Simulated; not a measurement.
**H7N3OSi: density, localisation and related maps**

```csv
atom,x (Å),y (Å),z (Å)
Si,-0.0115,-0.0337,-0.0764
O,0.1202,-0.2844,1.6481
H,-0.7081,-0.4915,2.1332
N,1.6936,0.1094,-0.4496
H,2.3960,-0.1574,0.2325
H,2.0422,0.3801,-1.3621
N,-0.7728,1.3859,-0.7739
H,-1.7755,1.4520,-0.9205
H,-0.2672,2.2630,-0.8515
N,-1.0625,-1.3405,-0.6344
H,-1.0320,-2.2698,-0.2246
H,-1.5261,-1.2947,-1.5378
```

The calculation used RKS PBE/6-31G.

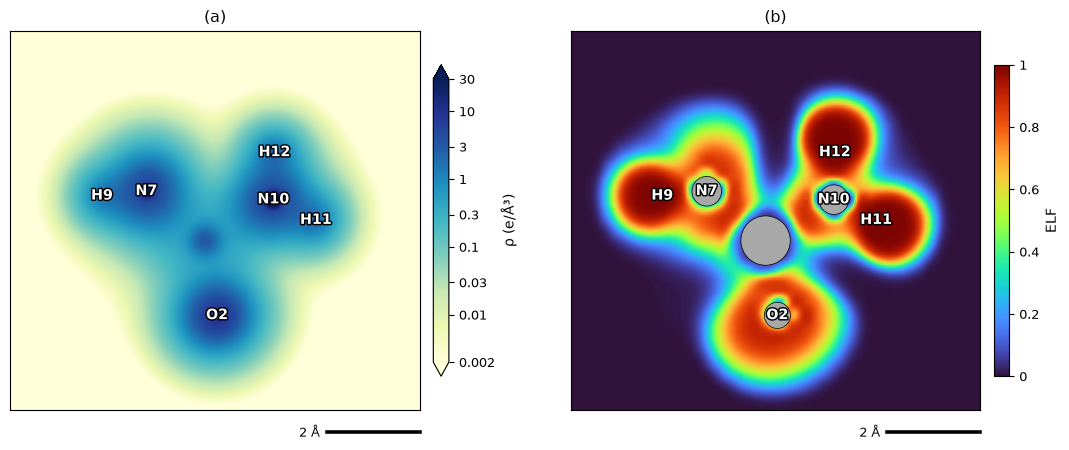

Figure 1. (a) electron density; (b) ELF on the plane of atoms H11, N10 and H12. Grey discs cover the atomic cores in the ELF map.

Interpret the plot.

Answer.
- The plane passes through O, N and H nuclei.
- N–H (1.02 Å): the density is about 2.7 e/Å³ at the midpoint; the ELF climbs to about 1 towards the hydrogen, as it does in any bond to H: a covalent bond by its length.
- The ELF also peaks beside O2 and N7, away from the bonds: lone-pair regions.

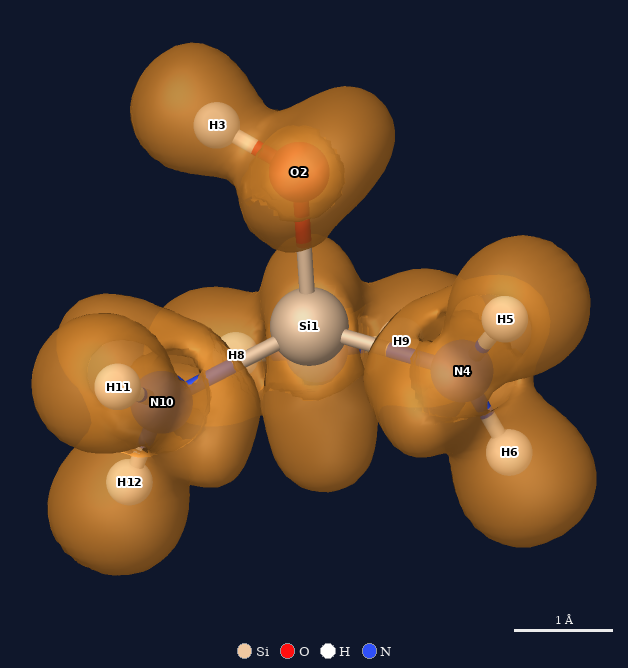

Figure 2. Isosurface of the electron localisation function at 0.75 (orange), seen from one side. Only the valence region is drawn (cores and ρ < 0.01 e/Å³ removed).

Identify the bonds, lone pairs and shells in this picture.

Answer. The surface consists of three joined regions spread over several atoms (H, N), in which their bonds and any lone pairs are merged and one joined region spread over several atoms (H, O), in which their bonds and any lone pairs are merged. Profiles from the grid: Si–O (1.75 Å): the ELF peaks at about 0.85 between the atoms; a polar covalent bond. Si–N (1.75 Å): the ELF peaks at about 0.90 between the atoms: a polar covalent bond.

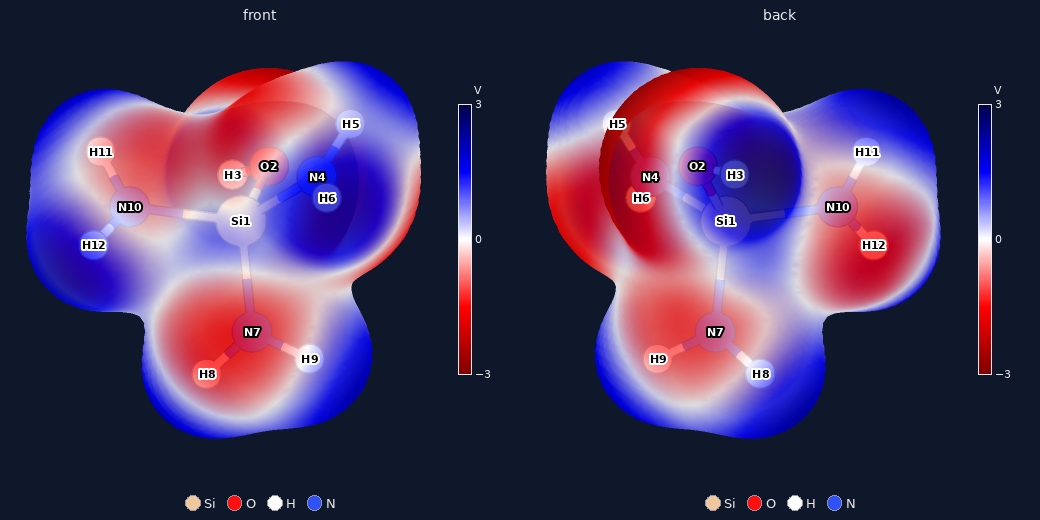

Figure 3. The electrostatic potential painted on the density surface at 0.004 e/bohr³, seen from the front and from behind; the colour scale runs from red (negative) to blue (positive).

Where is the surface potential most negative and most positive?

Answer. The most negative region (about −2.6 V) lies over O2, the most positive (about +2.6 V) over H3. O2 is a likely acceptor of a hydrogen bond.

Timing: the PBE/6-31G relaxation behind this (12 atoms in its input) took 80 s of wall time on one thread of Arm Neoverse N1, with a peak memory of 0.14 GiB. Command: `dft run input.yaml --threads 1 --pin off --max-ram 2048MiB --backend cpu --events-out ev --progress --plain --runs-dir out`. The host was shared, so the time is rough. The program was a development build.
